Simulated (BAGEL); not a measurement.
# CH7BGe (SMILES C[BH][GeH3]) at RI-MP2/def2-SVP (density fitting with cc-pvqz-jkfit)

What is the energy change on altering one bond length of CH7BGe at RI-MP2/def2-SVP (density fitting with cc-pvqz-jkfit)? 

Program for the calculation: BAGEL 1.2.2.

7 further runs of the same task are left out: 6 that didn't finish, 1 set aside as unsound or not needed.

### Step 1. The molecule

The species is CH7BGe (10 atoms), meant as a singlet with charge 0. SMILES: `C[BH][GeH3]`. The coordinates come from a PBE0-D4/def2-TZVP relaxation.

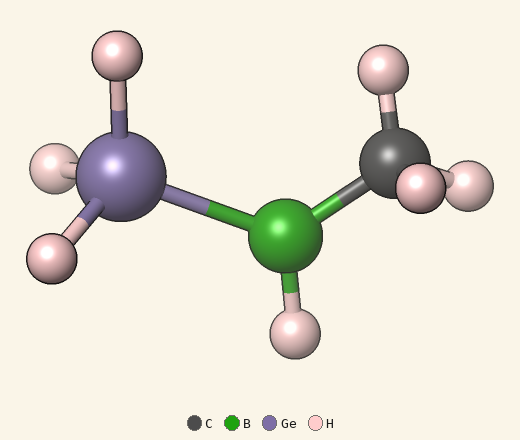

The structure, seen from a chosen angle (carbon dark grey, boron green, germanium purple, hydrogen pink).

### Step 2. A single-point energy at RI-MP2/def2-SVP (density fitting with cc-pvqz-jkfit)

The input, calc.json:

```json
{ "bagel": [

{
  "title": "molecule",
  "basis": "svp",
  "df_basis": "cc-pvqz-jkfit",
  "angstrom": "true",
  "geometry": [
    { "atom": "C", "xyz": [   -1.211300,    0.848000,   -0.579700 ] },
    { "atom": "B", "xyz": [   -0.013900,   -0.123000,   -0.719700 ] },
    { "atom": "Ge", "xyz": [    1.111300,   -0.784600,    0.881600 ] },
    { "atom": "H", "xyz": [   -1.972600,    0.748500,   -1.357000 ] },
    { "atom": "H", "xyz": [   -0.747300,    1.837300,   -0.749600 ] },
    { "atom": "H", "xyz": [   -1.677100,    0.898700,    0.405800 ] },
    { "atom": "H", "xyz": [    0.326000,   -0.481700,   -1.813000 ] },
    { "atom": "H", "xyz": [    0.918400,   -2.307400,    1.048300 ] },
    { "atom": "H", "xyz": [    0.729200,   -0.128900,    2.224000 ] },
    { "atom": "H", "xyz": [    2.620500,   -0.558300,    0.662100 ] }
  ]
},
{ "title": "hf" },
{ "title": "mp2", "ncore": 11 }

]}
```

Command:

```bash
$ BAGEL_NUM_THREADS=1 BAGEL calc.json > calc.out
```

Log:

```text
* using 1 threads per process

  ===============================================================
  ===============================================================

  *** Geometry ***

  { "atom" : "C", "xyz" : [     -2.289025,      1.602488,     -1.095474 ] },
  { "atom" : "B", "xyz" : [     -0.026267,     -0.232436,     -1.360036 ] },
  { "atom" : "Ge", "xyz" : [      2.100053,     -1.482679,      1.665983 ] },
  { "atom" : "H", "xyz" : [     -3.727674,      1.414460,     -2.564358 ] },
  { "atom" : "H", "xyz" : [     -1.412192,      3.471994,     -1.416539 ] },
  { "atom" : "H", "xyz" : [     -3.169260,      1.698297,      0.766851 ] },
  { "atom" : "H", "xyz" : [      0.616051,     -0.910281,     -3.426073 ] },
  { "atom" : "H", "xyz" : [      1.735524,     -4.360354,      1.981000 ] },
  { "atom" : "H", "xyz" : [      1.377988,     -0.243586,      4.202751 ] },
  { "atom" : "H", "xyz" : [      4.952027,     -1.055034,      1.251188 ] },

  Number of auxiliary basis functions:      787

  Since a DF basis is specified, we compute 2- and 3-index integrals:
    o Being stored without compression. Storage requirement is 0.057 GB

  Number of basis functions:       95
  Number of electrons      :       50

    * METHOD: MOLECULE                             0.97

  *** RHF ***

  === Nuclear Repulsion ===
   160.4913159198

      * DIIS with orbital gradients will be used.

  === RHF iteration (svp) ===
      0      -2141.54564461          0.01223827           0.23
      1      -2141.64159344          0.00501871           0.20
      2      -2141.65578935          0.00120279           0.18
      3      -2141.65711369          0.00016749           0.18
      4      -2141.65713541          0.00006785           0.19
      5      -2141.65713933          0.00001579           0.19
      6      -2141.65713957          0.00000504           0.18
      7      -2141.65713960          0.00000163           0.19
      8      -2141.65713961          0.00000075           0.18
      9      -2141.65713961          0.00000028           0.19
     10      -2141.65713961          0.00000009           0.18
     11      -2141.65713961          0.00000004           0.18
     12      -2141.65713961          0.00000002           0.20
     13      -2141.65713961          0.00000001           0.25
    * SCF iteration converged.

    * Permanent dipole moment:
           (    0.347160,    -0.307045,     0.275771) a.u.

    * METHOD: HF                                   3.18

  *** RHF ***

  === Nuclear Repulsion ===
   160.4913159198

      * DIIS with orbital gradients will be used.

  === RHF iteration (svp) ===
      0      -2141.65713961          0.00000000           0.18
    * SCF iteration converged.

    * Permanent dipole moment:
           (    0.347160,    -0.307045,     0.275771) a.u.

  === DF-MP2 calculation ===

    * freezing 11 orbitals
    * 3-index integral transformation done
    * assembly done

      MP2 correlation energy:   -0.4672284735      0.11

      MP2 total energy:       -2142.1243680815

    * METHOD: MP2                                  0.55

  ===============================================================
```

Wall time 5.1 s (1 thread of Intel Xeon Platinum 8259CL at 2.50GHz (Skylake/Cascade Lake), shared host); peak memory 0.2 GiB.

### Step 3. The distorted shape, same level

The input, job.json:

```json
{ "bagel" : [

{
  "title" : "molecule",
  "basis" : "svp",
  "df_basis" : "cc-pvqz-jkfit",
  "angstrom" : true,
  "geometry" : [
    { "atom" : "C", "xyz" : [      -0.830671,       0.897747,      -0.191072 ] },
    { "atom" : "B", "xyz" : [       0.366729,      -0.073253,      -0.331072 ] },
    { "atom" : "Ge", "xyz" : [       1.491929,      -0.734853,       1.270228 ] },
    { "atom" : "H", "xyz" : [      -1.972600,       0.748500,      -1.357000 ] },
    { "atom" : "H", "xyz" : [      -0.366671,       1.887047,      -0.360972 ] },
    { "atom" : "H", "xyz" : [      -1.296471,       0.948447,       0.794428 ] },
    { "atom" : "H", "xyz" : [       0.706629,      -0.431953,      -1.424372 ] },
    { "atom" : "H", "xyz" : [       1.299029,      -2.257653,       1.436928 ] },
    { "atom" : "H", "xyz" : [       1.109829,      -0.079153,       2.612628 ] },
    { "atom" : "H", "xyz" : [       3.001129,      -0.508553,       1.050728 ] }
  ]
},

{
  "title" : "hf"
},

{
  "title" : "mp2",
  "ncore" : 11
}

]}
```

Command:

```bash
$ BAGEL_NUM_THREADS=1 BAGEL job.json > job.out
```

Log:

```text
* using 1 threads per process

  ===============================================================
  ===============================================================

  *** Geometry ***

  { "atom" : "C", "xyz" : [     -1.569741,      1.696496,     -0.361074 ] },
  { "atom" : "B", "xyz" : [      0.693017,     -0.138428,     -0.625635 ] },
  { "atom" : "Ge", "xyz" : [      2.819337,     -1.388671,      2.400383 ] },
  { "atom" : "H", "xyz" : [     -3.727674,      1.414460,     -2.564358 ] },
  { "atom" : "H", "xyz" : [     -0.692908,      3.566002,     -0.682138 ] },
  { "atom" : "H", "xyz" : [     -2.449975,      1.792305,      1.501251 ] },
  { "atom" : "H", "xyz" : [      1.335335,     -0.816273,     -2.691673 ] },
  { "atom" : "H", "xyz" : [      2.454809,     -4.266346,      2.715400 ] },
  { "atom" : "H", "xyz" : [      2.097273,     -0.149577,      4.937151 ] },
  { "atom" : "H", "xyz" : [      5.671312,     -0.961026,      1.985588 ] },

  Number of auxiliary basis functions:      787

  Since a DF basis is specified, we compute 2- and 3-index integrals:
    o Being stored without compression. Storage requirement is 0.057 GB

  Number of basis functions:       95
  Number of electrons      :       50

    * METHOD: MOLECULE                             0.99

  *** RHF ***

  === Nuclear Repulsion ===
   158.7167675875

      * DIIS with orbital gradients will be used.

  === RHF iteration (svp) ===
      0      -2141.45482956          0.01208397           0.19
      1      -2141.55225533          0.00590440           0.18
      2      -2141.57235225          0.00134067           0.18
      3      -2141.57427914          0.00019001           0.18
      4      -2141.57431704          0.00006558           0.20
      5      -2141.57432291          0.00002089           0.19
      6      -2141.57432325          0.00000750           0.18
      7      -2141.57432330          0.00000185           0.18
      8      -2141.57432330          0.00000088           0.18
      9      -2141.57432331          0.00000037           0.18
     10      -2141.57432331          0.00000013           0.18
     11      -2141.57432331          0.00000005           0.18
     12      -2141.57432331          0.00000002           0.20
     13      -2141.57432331          0.00000001           0.18
    * SCF iteration converged.

    * Permanent dipole moment:
           (    0.096855,    -0.275493,     0.078661) a.u.

    * METHOD: HF                                   3.02

  *** RHF ***

  === Nuclear Repulsion ===
   158.7167675875

      * DIIS with orbital gradients will be used.

  === RHF iteration (svp) ===
      0      -2141.57432331          0.00000000           0.18
    * SCF iteration converged.

    * Permanent dipole moment:
           (    0.096855,    -0.275493,     0.078661) a.u.

  === DF-MP2 calculation ===

    * freezing 11 orbitals
    * 3-index integral transformation done
    * assembly done

      MP2 correlation energy:   -0.4726139591      0.11

      MP2 total energy:       -2142.0469372656

    * METHOD: MP2                                  0.49

  ===============================================================
```

Wall time 5.1 s (1 thread of Intel Xeon Platinum 8259CL at 2.50GHz (Skylake/Cascade Lake), shared host); peak memory 0.2 GiB.

### Step 4. What came out

At RI-MP2/def2-SVP (density fitting with cc-pvqz-jkfit), 11 core orbitals frozen:

| quantity | value |
| --- | --- |
| first shape: total energy | -2142.12437 Eh |
| first shape: correlation energy (11 core orbitals frozen) | -467.2 mEh |
| distorted shape: total energy | -2142.04694 Eh |
| distorted shape: correlation energy (11 core orbitals frozen) | -472.6 mEh |
| energy change with the C1–H4 bond stretched from 1.093 to 1.639 Å | 2.107 eV |

What this shows: One bond (distorted shape) is far stretched, which a spin-restricted single reference describes badly; perturbation theory on it can break down and give far too much correlation. With the C1–H4 bond stretched from 1.093 to 1.639 Å the energy rises by 2.11 eV (203 kJ/mol). The first shape isn't relaxed at this level, so the change isn't measured from a minimum. A restricted reference can't describe the breaking bond well at this length.
